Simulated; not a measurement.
**C2H10AlN: molecular dynamics (part 2 of 2)**

Continued. System: C2H10AlN, SMILES [CH3][AlH-]([CH3])[NH3+]. Method: RKS BLYP-d4/def2-SVP. The geometry comes from this level: PBE0-D4/def2-TZVP.

Geometry of the input (Å):
```
C  -0.9305  1.0520  -1.2942
Al -0.4874  0.1558  0.4117
C  1.1719  0.7030  1.3375
N  0.0558  -1.7224  -0.2717
H  -1.7404  0.5567  -1.8417
H  -1.2656  2.0800  -1.1169
H  -0.0712  1.1225  -1.9717
H  -1.7234  -0.3070  1.3378
H  1.0555  1.6946  1.7887
H  1.4511  0.0269  2.1536
H  2.0316  0.7734  0.6606
H  0.3061  -2.3258  0.5048
H  -0.7155  -2.1585  -0.7662
H  0.8488  -1.6804  -0.9036
```

### Trajectory as extended XYZ, continued
```
14
Properties=species:S:1:pos:R:3:forces:R:3 step=7 time_fs=7.0 energy=-10317.82543 temperature=204.2
C    -0.9477    1.0694   -1.3298    1.0203   0.7902  -0.1609
Al   -0.4986    0.1777    0.4261   -0.1276  -0.5732  -0.1588
C     1.1958    0.6676    1.3538   -0.1516   1.9785   0.1316
N     0.0611   -1.7562   -0.2663    0.2807   1.0529  -0.0791
H    -1.7971    0.5672   -1.8712    0.2639   0.4078   0.2148
H    -1.2360    2.1941   -1.0716    0.5532  -1.7544  -0.8649
H     0.0121    0.9977   -2.0372   -1.6410   0.5516   1.0426
H    -1.7573   -0.3933    1.2750    0.0589   0.2393   0.1320
H     1.0224    1.7787    1.6591   -0.2482  -1.2396   0.4973
H     1.4929    0.0563    2.2509    0.0116   0.4808  -0.3924
H     2.0692    0.9696    0.7259    0.1682  -0.9763  -0.1832
H     0.4259   -2.4291    0.3886    0.6109  -0.3973   0.8837
H    -0.6741   -2.2567   -0.7201   -1.3120  -0.5098  -0.7645
H     0.7680   -1.6023   -0.9842    0.5128  -0.0504  -0.2983
14
Properties=species:S:1:pos:R:3:forces:R:3 step=8 time_fs=8.0 energy=-10317.75761 temperature=165.2
C    -0.9495    1.0702   -1.3336    1.1802   0.9565  -0.1330
Al   -0.5004    0.1802    0.4279   -0.0938  -0.6294  -0.1494
C     1.2012    0.6668    1.3542   -0.9636   1.8268   0.5499
N     0.0619   -1.7622   -0.2666    0.1505   1.6141   0.2003
H    -1.8034    0.5779   -1.8706    0.2248   0.3560   0.1618
H    -1.2281    2.2054   -1.0820    0.5540  -1.8742  -0.8482
H     0.0157    0.9966   -2.0448   -1.7421   0.5282   1.1009
H    -1.7619   -0.3994    1.2714    0.0813   0.2686   0.1232
H     1.0051    1.7723    1.6655   -0.1825  -1.1968   0.4317
H     1.5027    0.0757    2.2548   -0.0039   0.3107  -0.2489
H     2.0563    0.9577    0.7478    0.8635  -0.6767  -0.7153
H     0.4483   -2.4280    0.3643    0.7994  -0.7742   1.3034
H    -0.6640   -2.2606   -0.7117   -1.7892  -0.8239  -1.0002
H     0.7496   -1.6005   -0.9823    0.9213   0.1143  -0.7763
14
Properties=species:S:1:pos:R:3:forces:R:3 step=9 time_fs=9.0 energy=-10317.85594 temperature=225.5
C    -0.9503    1.0719   -1.3376    1.1966   0.8748   0.0222
Al   -0.5023    0.1825    0.4297   -0.0557  -0.6891  -0.1549
C     1.2058    0.6675    1.3550   -1.6219   1.5361   0.7709
N     0.0628   -1.7671   -0.2669   -0.1303   1.2390   0.2097
H    -1.8076    0.5920   -1.8683    0.1186   0.2449   0.0814
H    -1.2148    2.1988   -1.1005    0.4623  -1.6355  -0.7242
H     0.0026    1.0006   -2.0419   -1.5402   0.4579   0.9502
H    -1.7658   -0.4028    1.2690    0.0948   0.2908   0.1198
H     0.9862    1.7545    1.6760   -0.1145  -0.9328   0.3765
H     1.5125    0.0981    2.2563    0.0008   0.0715  -0.0340
H     2.0515    0.9393    0.7628    1.3911  -0.3834  -1.1262
H     0.4784   -2.4344    0.3525    0.6350  -0.6245   1.1352
H    -0.6709   -2.2724   -0.7128   -1.3925  -0.6224  -0.7221
H     0.7400   -1.5975   -0.9878    0.9559   0.1725  -0.9045
14
Properties=species:S:1:pos:R:3:forces:R:3 step=10 time_fs=10.0 energy=-10318.04626 temperature=340.2
C    -0.9502    1.0742   -1.3415    0.9962   0.4724   0.3227
Al   -0.5042    0.1845    0.4315   -0.0157  -0.7499  -0.1780
C     1.2091    0.6694    1.3565   -1.7647   1.1835   0.6110
N     0.0637   -1.7711   -0.2670   -0.2594   0.2755  -0.0822
H    -1.8106    0.6084   -1.8653   -0.0231   0.0984  -0.0065
H    -1.1971    2.1765   -1.1259    0.2733  -0.9849  -0.4927
H    -0.0252    1.0090   -2.0298   -0.9889   0.3346   0.5526
H    -1.7687   -0.4035    1.2678    0.0977   0.3043   0.1220
H     0.9661    1.7277    1.6900   -0.0551  -0.4609   0.3388
H     1.5224    0.1211    2.2575    0.0162  -0.1902   0.1911
H     2.0601    0.9172    0.7670    1.4133  -0.2075  -1.1767
H     0.5145   -2.4467    0.3515    0.1607  -0.0749   0.5408
H    -0.6912   -2.2902   -0.7209   -0.4341  -0.0925  -0.1395
H     0.7395   -1.5930   -1.0019    0.5836   0.0921  -0.6034
14
Properties=species:S:1:pos:R:3:forces:R:3 step=11 time_fs=11.0 energy=-10318.13778 temperature=394.8
C    -0.9492    1.0769   -1.3452    0.4861  -0.3289   0.8042
Al   -0.5061    0.1863    0.4331    0.0270  -0.8022  -0.2159
C     1.2111    0.6723    1.3584   -1.2889   0.7573   0.1007
N     0.0644   -1.7750   -0.2671   -0.1117  -0.6197  -0.5153
H    -1.8139    0.6258   -1.8624   -0.1551  -0.0506  -0.0792
H    -1.1767    2.1448   -1.1561   -0.0146   0.1210  -0.1652
H    -0.0625    1.0205   -2.0125   -0.0412   0.1549  -0.1382
H    -1.7707   -0.4013    1.2677    0.0901   0.3081   0.1279
H     0.9455    1.6965    1.7074   -0.0145   0.1636   0.3240
H     1.5323    0.1424    2.2605    0.0221  -0.4143   0.3397
H     2.0823    0.8931    0.7600    0.8581  -0.1462  -0.8171
H     0.5522   -2.4597    0.3558   -0.3876   0.5134  -0.1011
H    -0.7156   -2.3088   -0.7303    0.5086   0.4115   0.4032
H     0.7446   -1.5875   -1.0218    0.0216  -0.0680  -0.0677
14
Properties=species:S:1:pos:R:3:forces:R:3 step=12 time_fs=12.0 energy=-10318.02914 temperature=330.1
C    -0.9479    1.0794   -1.3482   -0.2958  -1.4024   1.4332
Al   -0.5080    0.1878    0.4347    0.0773  -0.8347  -0.2620
C     1.2119    0.6758    1.3604   -0.4788   0.2490  -0.4689
N     0.0649   -1.7793   -0.2676    0.1747  -1.1089  -0.9020
H    -1.8186    0.6427   -1.8602   -0.2329  -0.1687  -0.1190
H    -1.1565    2.1142   -1.1879   -0.3495   1.4968   0.1908
H    -0.1002    1.0336   -1.9965    1.1660  -0.0596  -1.0391
H    -1.7719   -0.3961    1.2688    0.0737   0.3021   0.1354
H     0.9247    1.6669    1.7278    0.0176   0.7916   0.3137
H     1.5425    0.1597    2.2668   -0.0060  -0.5492   0.3386
H     2.1126    0.8676    0.7451    0.0195  -0.0995  -0.2502
H     0.5862   -2.4678    0.3590   -0.8133   0.8969  -0.5416
H    -0.7352   -2.3235   -0.7359    1.1214   0.7066   0.7377
H     0.7500   -1.5827   -1.0424   -0.4740  -0.2200   0.4336
14
Properties=species:S:1:pos:R:3:forces:R:3 step=13 time_fs=13.0 energy=-10317.84490 temperature=222.0
C    -0.9468    1.0807   -1.3501   -0.9813  -2.1868   1.9422
Al   -0.5099    0.1890    0.4362    0.1399  -0.8413  -0.3051
C     1.2124    0.6795    1.3620    0.2694  -0.2055  -0.7896
N     0.0657   -1.7843   -0.2687    0.4430  -1.1532  -1.1336
H    -1.8256    0.6580   -1.8592   -0.2335  -0.2356  -0.1215
H    -1.1397    2.0979   -1.2178   -0.5863   2.5013   0.4417
H    -0.1268    1.0461   -1.9904    2.0944  -0.2486  -1.7573
H    -1.7723   -0.3881    1.2712    0.0508   0.2873   0.1424
H     0.9042    1.6448    1.7513    0.0867   1.1956   0.2515
H     1.5527    0.1717    2.2763   -0.0798  -0.5777   0.1769
H     2.1432    0.8412    0.7279   -0.7450   0.0015   0.2786
H     0.6124   -2.4673    0.3571   -1.0310   1.0069  -0.7062
H    -0.7441   -2.3315   -0.7344    1.3372   0.7628   0.8438
H     0.7507   -1.5800   -1.0588   -0.7645  -0.3066   0.7360
14
Properties=species:S:1:pos:R:3:forces:R:3 step=14 time_fs=14.0 energy=-10317.81489 temperature=202.6
C    -0.9465    1.0803   -1.3504   -1.0422  -2.0019   1.8882
Al   -0.5117    0.1899    0.4376    0.2155  -0.8227  -0.3320
C     1.2132    0.6830    1.3631    0.7055  -0.4219  -0.7369
N     0.0667   -1.7901   -0.2706    0.6261  -0.7860  -1.1701
H    -1.8348    0.6711   -1.8593   -0.1618  -0.2492  -0.0933
H    -1.1284    2.1056   -1.2436   -0.5836   2.4005   0.4991
H    -0.1333    1.0562   -2.0011    2.0787  -0.3552  -1.7618
H    -1.7722   -0.3772    1.2750    0.0241   0.2654   0.1477
H     0.8844    1.6342    1.7772    0.2418   1.2129   0.0783
H     1.5621    0.1782    2.2875   -0.1885  -0.5223  -0.0850
H     2.1666    0.8147    0.7133   -1.2493   0.1537   0.6400
H     0.6288   -2.4572    0.3484   -1.0086   0.8458  -0.5897
H    -0.7402   -2.3321   -0.7248    1.1535   0.5857   0.7368
H     0.7442   -1.5803   -1.0682   -0.8111  -0.3047   0.7785
14
Properties=species:S:1:pos:R:3:forces:R:3 step=15 time_fs=15.0 energy=-10317.93451 temperature=270.0
C    -0.9471    1.0782   -1.3492   -0.4514  -0.8991   1.1794
Al   -0.5135    0.1905    0.4388    0.3004  -0.7818  -0.3347
C     1.2144    0.6862    1.3635    0.7684  -0.3691  -0.3782
N     0.0681   -1.7965   -0.2733    0.7139  -0.0274  -1.0005
H    -1.8456    0.6817   -1.8603   -0.0358  -0.2192  -0.0428
H    -1.1227    2.1363   -1.2646   -0.3802   1.2668   0.4318
H    -0.1199    1.0629   -2.0287    1.1488  -0.3868  -1.0246
H    -1.7720   -0.3639    1.2802   -0.0035   0.2378   0.1499
H     0.8669    1.6352    1.8038    0.4777   0.8854  -0.2023
H     1.5696    0.1797    2.2980   -0.3054  -0.4262  -0.3552
H     2.1781    0.7897    0.7048   -1.4549   0.3255   0.8033
H     0.6355   -2.4390    0.3340   -0.7262   0.4304  -0.1989
H    -0.7252   -2.3272   -0.7082    0.5632   0.1734   0.4278
H     0.7299   -1.5834   -1.0701   -0.6150  -0.2097   0.5450
14
Properties=species:S:1:pos:R:3:forces:R:3 step=16 time_fs=16.0 energy=-10317.98388 temperature=298.8
C    -0.9479    1.0755   -1.3471    0.2919   0.4026   0.2211
Al   -0.5151    0.1908    0.4400    0.3879  -0.7211  -0.3157
C     1.2163    0.6891    1.3636    0.5042  -0.1728   0.1342
N     0.0701   -1.8029   -0.2767    0.6917   1.0292  -0.6435
H    -1.8567    0.6903   -1.8617    0.1197  -0.1628   0.0217
H    -1.1207    2.1791   -1.2814   -0.1357  -0.1244   0.3582
H    -0.0956    1.0659   -2.0662   -0.0101  -0.3825  -0.0582
H    -1.7717   -0.3482    1.2869   -0.0294   0.2063   0.1475
H     0.8540    1.6446    1.8286    0.7290   0.4078  -0.5152
H     1.5743    0.1772    2.3050   -0.4023  -0.3310  -0.5558
H     2.1757    0.7678    0.7040   -1.3691   0.4897   0.7686
H     0.6353   -2.4167    0.3177   -0.2084  -0.1753   0.4121
H    -0.7048   -2.3205   -0.6874   -0.3621  -0.4306  -0.0305
H     0.7097   -1.5886   -1.0668   -0.2073  -0.0350   0.0556
14
Properties=species:S:1:pos:R:3:forces:R:3 step=17 time_fs=17.0 energy=-10317.87564 temperature=235.8
C    -0.9486    1.0730   -1.3447    0.8150   1.3693  -0.5946
Al   -0.5166    0.1909    0.4410    0.4695  -0.6466  -0.2849
C     1.2186    0.6918    1.3638   -0.0317   0.0309   0.6782
N     0.0725   -1.8086   -0.2806    0.4919   2.0249  -0.1937
H    -1.8667    0.6973   -1.8629    0.2696  -0.1026   0.0882
H    -1.1199    2.2208   -1.2949    0.0493  -1.1956   0.3234
H    -0.0713    1.0653   -2.1042   -0.8879  -0.3637   0.7179
H    -1.7718   -0.3306    1.2950   -0.0509   0.1725   0.1400
H     0.8481    1.6580    1.8484    0.9238  -0.0337  -0.7741
H     1.5751    0.1714    2.3067   -0.4585  -0.2659  -0.6413
H     2.1601    0.7506    0.7106   -0.9925   0.6280   0.5304
H     0.6331   -2.3960    0.3054    0.3757  -0.7705   1.0407
H    -0.6879   -2.3180   -0.6669   -1.2795  -1.0164  -0.4551
H     0.6875   -1.5941   -1.0630    0.3061   0.1694  -0.5752
14
Properties=species:S:1:pos:R:3:forces:R:3 step=18 time_fs=18.0 energy=-10317.74727 temperature=159.9
C    -0.9486    1.0717   -1.3429    1.0669   1.8912  -1.1294
Al   -0.5179    0.1907    0.4420    0.5366  -0.5669  -0.2560
C     1.2209    0.6946    1.3646   -0.7945   0.1751   1.1905
N     0.0753   -1.8129   -0.2846    0.0669   2.3634   0.1718
H    -1.8741    0.7034   -1.8633    0.3762  -0.0598   0.1426
H    -1.1187    2.2510   -1.3052    0.1585  -1.8091   0.3196
H    -0.0555    1.0612   -2.1354   -1.3757  -0.3365   1.1932
H    -1.7723   -0.3113    1.3044   -0.0658   0.1383   0.1280
H     0.8510    1.6710    1.8608    1.0209  -0.3382  -0.9244
H     1.5716    0.1631    2.3022   -0.4628  -0.2465  -0.5975
H     2.1350    0.7394    0.7222   -0.3367   0.7259   0.0897
H     0.6344   -2.3827    0.3030    0.6950  -1.0283   1.3231
H    -0.6832   -2.3253   -0.6508   -1.5941  -1.2124  -0.5734
H     0.6683   -1.5980   -1.0647    0.7087   0.3038  -1.0777
14
Properties=species:S:1:pos:R:3:forces:R:3 step=19 time_fs=19.0 energy=-10317.74506 temperature=157.5
C    -0.9478    1.0719   -1.3420    1.1264   2.0378  -1.3858
Al   -0.5191    0.1903    0.4428    0.5811  -0.4883  -0.2418
C     1.2226    0.6975    1.3663   -1.6595   0.2404   1.5937
N     0.0781   -1.8156   -0.2884   -0.4022   1.7983   0.3075
H    -1.8779    0.7089   -1.8623    0.4116  -0.0475   0.1741
H    -1.1160    2.2640   -1.3125    0.2060  -2.0185   0.3308
H    -0.0528    1.0538   -2.1552   -1.5357  -0.3037   1.4020
H    -1.7734   -0.2906    1.3150   -0.0717   0.1048   0.1120
H     0.8636    1.6809    1.8643    1.0066  -0.4664  -0.9417
H     1.5635    0.1525    2.2921   -0.4125  -0.2754  -0.4365
H     2.1067    0.7351    0.7348    0.4871   0.7692  -0.4829
H     0.6425   -2.3792    0.3133    0.5315  -0.7729   1.0218
H    -0.6937   -2.3441   -0.6402   -1.0426  -0.8454  -0.3187
H     0.6558   -1.5989   -1.0767    0.7737   0.2675  -1.1345
14
Properties=species:S:1:pos:R:3:forces:R:3 step=20 time_fs=20.0 energy=-10317.85248 temperature=223.6
C    -0.9460    1.0737   -1.3421    1.0525   1.8605  -1.3814
Al   -0.5200    0.1898    0.4436    0.5967  -0.4101  -0.2494
C     1.2229    0.7006    1.3693   -2.3167   0.2098   1.7032
N     0.0806   -1.8171   -0.2921   -0.6310   0.7883   0.2051
H    -1.8778    0.7139   -1.8596    0.3637  -0.0694   0.1787
H    -1.1112    2.2576   -1.3167    0.2028  -1.8683   0.3484
H    -0.0649    1.0436   -2.1615   -1.4234  -0.2698   1.3781
H    -1.7753   -0.2690    1.3267   -0.0666   0.0723   0.0918
H     0.8860    1.6862    1.8589    0.8815  -0.3989  -0.8148
H     1.5516    0.1392    2.2777   -0.3140  -0.3407  -0.1953
H     2.0831    0.7382    0.7427    1.1771   0.7440  -0.9737
H     0.6556   -2.3831    0.3334    0.0457  -0.2009   0.3140
H    -0.7143   -2.3711   -0.6326   -0.0484  -0.1744   0.0698
H     0.6507   -1.5973   -1.0996    0.4801   0.0575  -0.6744
```

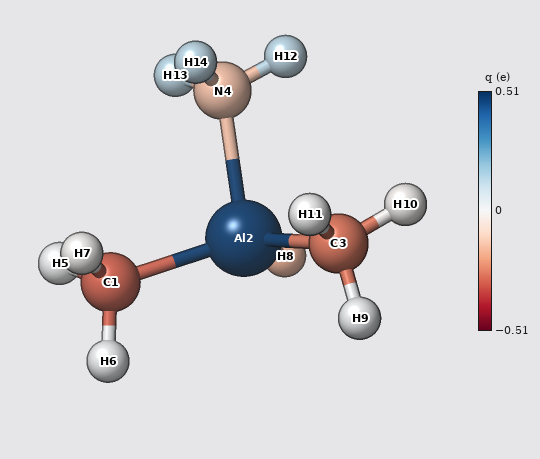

*Mulliken charges, as the colour of each atom (ball-and-stick view, seen at a tilt; atoms are numbered from 1 in the order of the input).*

By element: C −0.30 to −0.27, Al +0.49, N −0.15 and H −0.19 to +0.14 e.

### Summary

| quantity | value |
| --- | --- |
| outcome | finished |
| mean temperature over the second half | 258 K |
| trajectory | 20 steps, 20 fs |
| ensemble | nvt_nose_hoover |
| temperature in the input | 500 K |
| time step | 1 fs |
| potential energy (last step) | −10317.8528 eV |
| mean-field energy (last step) | −10317.3726 eV |
| dispersion energy (last step) | −0.4803 eV |
| SCF solution under orbital rotations (last step) | stable |
| largest force (length of the vector) (last step) | 2.883 eV/Å |
| dipole moment (last step) | 4.87 D |
| wall time | 20 s (CPU time 73 s) |
| peak memory | 0.51 GiB |

So short a trajectory is not equilibrated. The mean temperature stays far from the 500 K of the thermostat over the second half: the run isn't equilibrated.

Hardware: 4 threads of Arm Neoverse V2. The host was shared with other jobs. The program was a development build.
